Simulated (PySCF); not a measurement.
Run report: Bh⁷⁰⁺, atomic calculation

System: Bh⁷⁰⁺, configuration 1s2 2s2 2p6 3s2 3p6 3d10 4s2 4p6 4d1, multiplicity 2.
Method: unrestricted r2SCAN, even-tempered 17s14p8d4f3g, spin-free X2C-1e, Gaussian nucleus (PySCF).

### The program's output (extracts)
```
damping factor = 0
level_shift factor = 0
DIIS = <class 'pyscf.scf.diis.CDIIS'>
diis_start_cycle = 1
diis_space = 10
diis_damp = 0
SCF conv_tol = 1e-09
SCF conv_tol_grad = None
number electrons alpha = 19  beta = 18
XC functionals = R2SCAN
    J. W. Furness, A. D. Kaplan, J. Ning, J. P. Perdew, and J. Sun.,  J. Phys. Chem. Lett. 11, 8208-8215 (2020)
    J. W. Furness, A. D. Kaplan, J. Ning, J. P. Perdew, and J. Sun.,  J. Phys. Chem. Lett. 11, 9248-9248 (2020)
    J. W. Furness, A. D. Kaplan, J. Ning, J. P. Perdew, and J. Sun.,  J. Phys. Chem. Lett. 11, 8208-8215 (2020)
    J. W. Furness, A. D. Kaplan, J. Ning, J. P. Perdew, and J. Sun.,  J. Phys. Chem. Lett. 11, 9248-9248 (2020)
cycle= 1 E= -37143.4053548544  delta_E= -0.0297  |g|= 0.0829  |ddm|= 0.0386
cycle= 2 E= -37143.4053613469  delta_E= -6.49e-06  |g|= 0.003  |ddm|= 0.000825
cycle= 3 E= -37143.4053613766  delta_E= -2.98e-08  |g|= 0.000338  |ddm|= 8.3e-05
cycle= 4 E= -37143.405361377  delta_E= -3.49e-10  |g|= 9.13e-06  |ddm|= 8.04e-06
converged SCF energy = -37143.405361377  <S^2> = 0.7500364  2S+1 = 2.0000364
```

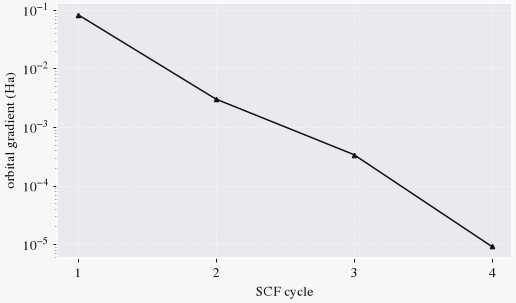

Fig. 1: Convergence: orbital gradient against the SCF cycle. The residual falls at every step. It goes from 0.083 to 9.1×10⁻⁶ in 4 steps.

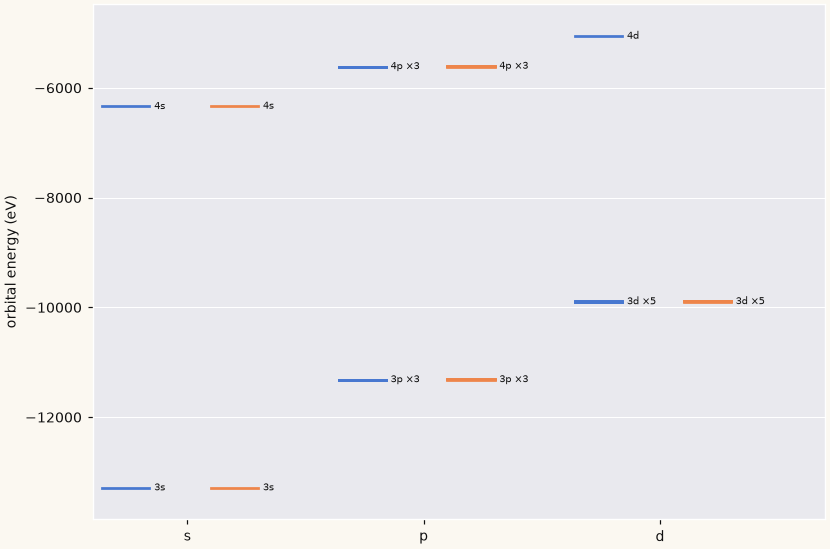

Fig. 2: Orbital energies of the mean field, from the top down to −13.29 keV, by angular momentum, α spin at the left of each column and β at the right; ×n counts the orbitals under one label. The highest filled orbital is 4d α at −5055 eV, the lowest empty one d α at −5052 eV.

### Input
```python
from pyscf import gto, scf, dft, mp, cc
mol = gto.M(atom="Bh 0 0 0", charge=70, spin=1, symmetry="D2h",
            basis=gto.etbs([(0, 17, 12, 2.5), (1, 14, 16, 2.5), (2, 8, 16, 2.5), (3, 4, 66, 2.7), (4, 3, 98, 2.7)]),
            nucmod="G")
mf = dft.UKS(mol, xc="R2SCAN").sfx2c1e()
mf.irrep_nelec = {'Ag': (6, 6), 'B1g': (2, 1), 'B2g': (1, 1), 'B3g': (1, 1), 'B1u': (3, 3), 'B2u': (3, 3), 'B3u': (3, 3)}
mf.kernel()
```

The script is an equivalent of what the driver set up; the driver started from orbitals of its own, so the log can be shorter than this script's would be, and it computed the properties (radii, ⟨L²⟩, response) afterwards. It held the occupations shell by shell, which the script's counts by irreducible representation don't always enforce.

### Summary

| quantity | value |
| --- | --- |
| outcome | converged |
| total energy | −37143.4054 hartree |
| ⟨S²⟩ | 0.750 |
| ⟨L²⟩ | 6.00 |
| SCF iterations | 4 |
| hardware | 1 CPU thread, shared host |
| CPU time | 6.9 s (integrals apart) |
